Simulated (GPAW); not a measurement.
**A GW run on MoS2 (2H monolayer) in GPAW, with inputs changed**

What do changed inputs do to GW on MoS2 (2H monolayer)?

Program: GPAW 26.7.0. Level of theory: PBE and many-body steps on it, plane waves. Results are calculated unless marked as measured.

### 1. The structure

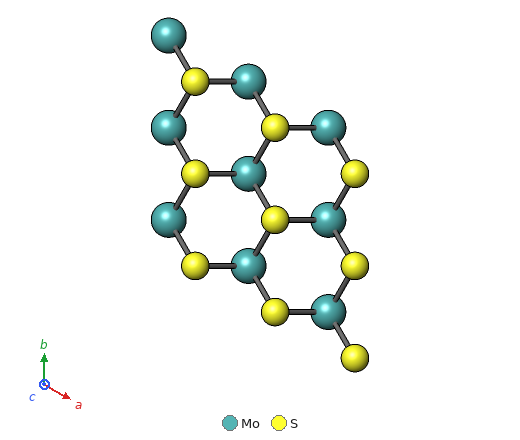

The cell as given, from above (molybdenum teal, sulfur yellow). 3×3×1 cells are drawn.

The cell holds 3 atoms: 1 Mo and 2 S. Its edges and angles: a = 3.183 Å, b = 3.183 Å, c = 14.400 Å, α = 90.0°, β = 90.0°, γ = 120.0°. Vacuum lies along c.

As a file:

```
Mo S
1.0
     3.18258    0.00000    0.00000
    -1.59129    2.75620    0.00000
     0.00000    0.00000   14.40000
Mo S
1 2
Direct
  0.33333 0.66667 0.50000
  0.66667 0.33333 0.60857
  0.66667 0.33333 0.39143
```

The structure was relaxed with PBE. The runs that relaxed it are not among those shown.

### 2. Base

This step: GPAW 26.7.0; G0W0 on PBE, plane waves, PAW.

Now the one-shot GW correction: screening in the RPA, then the self-energy of the levels asked for.

run.py reads:

```python
import json
import numpy as np
from gpaw.mpi import world
from gpaw.response.g0w0 import G0W0

gw = G0W0('full.gpw',
    filename='gw',
    kpts=[0, 9],
    bands=(11, 15),
    ecut=30,
    nbands=47,
    truncation='2D',
    integrate_gamma='sphere',
    q0_correction=True,
    frequencies={'type': 'nonlinear', 'domega0': 0.15, 'omega2': 15.0},
    eta=0.1,
    nblocksmax=True)
gw.calculate()
res = {mode: {k: v for k, v in r.items() if k != 'sigma_eskwn'}
       for mode, r in gw.all_results.items()}

if world.rank == 0:
    with open('result.json', 'w') as f:
        json.dump(res, f, default=lambda x: x.tolist())
```

The run is started by

```sh
mpirun -n 16 gpaw python run.py
```

Numbers of over 12 decimals in the logs are rounded to 6 here.

Output:

```text
Using integrator: PointIntegrator
NonLinearFrequencyDescriptor(from 0.000 to 86.196 eV, 171 points)
Nonperiodic BCs:  [False False  True]
Using integrator: PointIntegrator
NonLinearFrequencyDescriptor(from 0.000 to 86.196 eV, 171 points)
Nonperiodic BCs:  [False False  True]
Applying analytical 2D correction to W:
    Evaluating Gamma point contribution to W on a 15x15x1 grid
  ___  _ _ _
 |   || | | |
 | | || | | |
 |__ ||_____|
 |___|

BZ k-points: Symmetries present (total): 12

  [... matrices ...]
144 k-points: 12 x 12 x 1 Monkhorst-Pack grid + [1/24,1/24,0.000000]
19 k-points in the irreducible part of the Brillouin zone
       k-points in crystal coordinates                weights
   0:    -0.00000000   -0.00000000    0.00000000          1/144
   1:     0.08333333   -0.00000000    0.00000000          6/144
   2:     0.16666667   -0.08333333    0.00000000          6/144
   3:     0.16666667   -0.00000000    0.00000000          6/144
   4:     0.25000000   -0.08333333    0.00000000         12/144
   5:     0.25000000   -0.00000000    0.00000000          6/144
   6:     0.33333333   -0.16666667    0.00000000          6/144
   7:     0.33333333   -0.08333333    0.00000000         12/144
   8:     0.33333333   -0.00000000    0.00000000          6/144
   9:     0.33333333    0.33333333    0.00000000          2/144
          ...
  18:     0.50000000    0.50000000    0.00000000          3/144

Distributing spins, k-points and bands (1 x 2 x 4) over 4 processes
Number of blocks: 4

Quasi particle states:
k-points (IBZ indices): [0, 9]
Band range: (11, 15)
  [... matrices ...]
Computational parameters:
Plane wave cut-off: 30 eV
Number of bands: 47
Coulomb cutoff: 2D
Broadening: 0.1 eV

fxc modes: GW
Kernel: RPA
Using full-frequency real axis integration
Summing all q:

Calculating screened Coulomb potential
2D Coulomb truncation
NonLinearFrequencyDescriptor(from 0.000 to 86.196 eV, 171 points)
Removing empty qpoint cache files...

Calculating chi0 body with:
    Ground state adapter containing:
    Number of spins: 1
    Number of kpoints: 144
    Number of irreducible kpoints: 19
    Number of completely occupied states: 13
    Number of partially occupied states: 13
    Occupied states memory: 3.65625 M / cpu

    Linear response parametrization:
    q_c: [-2.0816681711721685e-17, -2.0816681711721685e-17, 0.0]
    Number of frequency points: 171
    Planewave cutoff: 30.0
    Number of bands: 47
    Number of planewaves: 55
    Broadening (eta): 0.1
    comm.size: 16
    kncomm.size: 4
    blockcomm.size: 4

    Memory estimate of potentially large arrays:
        chi0_wGG: 1.973248 M / cpu
Integrating chi0 body.

Symmetries of q_c:
    Direct symmetries (Uq -> q): 12
    Indirect symmetries (TUq -> q): 12
In total 24 allowed symmetries.

  [... matrices ...]
19 groups of equivalent kpoints. 86.805556% reduction.

Integral kind: spectral function
Integrating chi0 head and wings.

Symmetries of q_c:
    Direct symmetries (Uq -> q): 12
    Indirect symmetries (TUq -> q): 12
In total 24 allowed symmetries.

  [... matrices ...]
19 groups of equivalent kpoints. 86.805556% reduction.

Integral kind: spectral function wings

Calculating chi0 body with:
    Ground state adapter containing:
    Number of spins: 1
    Number of kpoints: 144
    Number of irreducible kpoints: 19
    Number of completely occupied states: 13
    Number of partially occupied states: 13
[... the further q-points ...]

Results:
f:      Occupation numbers
eps:     KS-eigenvalues [eV]
vxc:     KS vxc [eV]
exx:     Exact exchange [eV]
sigma:   Self-energies [eV]
dsigma:  Self-energy derivatives
Z:       Renormalization factors
qp:      QP-energies [eV]

k-point 0 (0): (-0.000, -0.000, 0.000)                GW
band       f     eps     vxc     exx   sigma  dsigma       Z      qp
                                                                   GW
  11   1.000  -1.715 -18.574 -20.161   2.371  -0.361   0.735  -1.138
  12   1.000  -0.245 -17.711 -18.645   1.717  -0.358   0.736   0.331
  13   0.000   2.515 -18.499 -13.738  -2.576  -0.355   0.738   4.127
  14   0.000   2.515 -18.499 -13.738  -2.576  -0.355   0.738   4.127

k-point 1 (9): (0.333, 0.333, 0.000)                GW
band       f     eps     vxc     exx   sigma  dsigma       Z      qp
                                                                   GW
  11   1.000  -2.366 -16.842 -19.843   3.304  -0.431   0.699  -2.154
  12   1.000  -0.256 -18.930 -19.220   1.319  -0.356   0.738   0.503
  13   0.000   1.410 -20.597 -16.286  -1.964  -0.361   0.734   3.134
  14   0.000   2.809 -17.958 -12.765  -3.014  -0.360   0.735   4.411
```

Run time: 44 s. Hardware: 16 MPI ranks of Arm Neoverse V2, shared host; peak memory 4.5 GiB; 11 min of CPU time.

Numbers from this step:

| Quantity | Value |
| --- | --- |
| G0W0 gap on the points computed | 2.630 eV |
| least direct G0W0 gap on the computed points | 2.630 eV |
| Z at the valence top | 0.7376 |
| Z at the conduction bottom | 0.7345 |
| starting gap on the mesh | 1.655 eV |
| k of the valence top | 0.3333, 0.3333, 0 |
| k of the conduction bottom | 0.3333, 0.3333, 0 |

The gap on the mesh goes from 1.65 eV to 2.63 eV, a correction of +0.98 eV.

### 3. Point outside the list

Edit run.py of step 2 so:

```diff
@@ -7,6 +7,6 @@
     filename='gw',
-    kpts=[0, 9],
+    kpts=[24],
     bands=(11, 15),
-    ecut=30,
-    nbands=47,
+    ecut=40,
+    nbands=72,
     truncation='2D',
```

The run is started by

```sh
mpirun -n 16 gpaw python run.py
```

Output:

```text
Using integrator: PointIntegrator
NonLinearFrequencyDescriptor(from 0.000 to 97.423 eV, 177 points)
Nonperiodic BCs:  [False False  True]
Using integrator: PointIntegrator
NonLinearFrequencyDescriptor(from 0.000 to 97.423 eV, 177 points)
Nonperiodic BCs:  [False False  True]
Applying analytical 2D correction to W:
    Evaluating Gamma point contribution to W on a 15x15x1 grid
  ___  _ _ _
 |   || | | |
 | | || | | |
 |__ ||_____|
 |___|

--- the script ended with ---
IndexError: index 24 is out of bounds for axis 0 with size 19
```

Elapsed: 13 s, on 16 MPI ranks; peak memory 2.7 GiB.

The run stopped with an error after 13 s.

The program's words: IndexError: index 24 is out of bounds for axis 0 with size 19

The fault put into this input: point outside the list.

### 4. Side by side

Times are wall times on 16 MPI ranks of Arm Neoverse V2, shared host, good to a factor of about two.

| run | mesh | bands | screening cutoff (eV) | DFT gap (eV) | gap on the mesh (eV) | direct (eV) | time |
| --- | --- | --- | --- | --- | --- | --- | --- |
| base | 12×12×1 | 47 | 30 | 1.655 | 2.630 | 2.630 | 44 s |

### 5. Outcome

```yaml
base: 2.630 eV
known_limits: not at the basis limit; no spin-orbit coupling
```

In words: Bands and cutoff are finite, so the gap is not at the basis limit. The miss can reach some tenths of an eV and take either sign; the mesh is an error of its own. These stock PAW sets were not made for GW. In the G0W0 run levels were corrected at 2 k points alone, so a gap called «on the mesh» is the least over those, and an edge elsewhere would be missed. Mesh or cutoff lie under what a gap needs, so these runs test behaviour and cost; their gaps are not to be quoted. The many-body steps are scalar-relativistic: spin-orbit coupling is not in them.

[Paths, hosts, dates, memory and timing lines, banners, echoed tables and standing remarks are left out of the program output.]

[Logs are printed without paths, hosts, clocks, repeated set-up lines and the standing remarks that a program may print on its own settings, such as how far it seeks lower states.]

[Runs of the session that timed out or met a known fault of the program may be left out.]

[Hosts, paths, dates, database ids (printed as entryN), source tags and the programs' standing remarks are cut or masked in the printed files.]
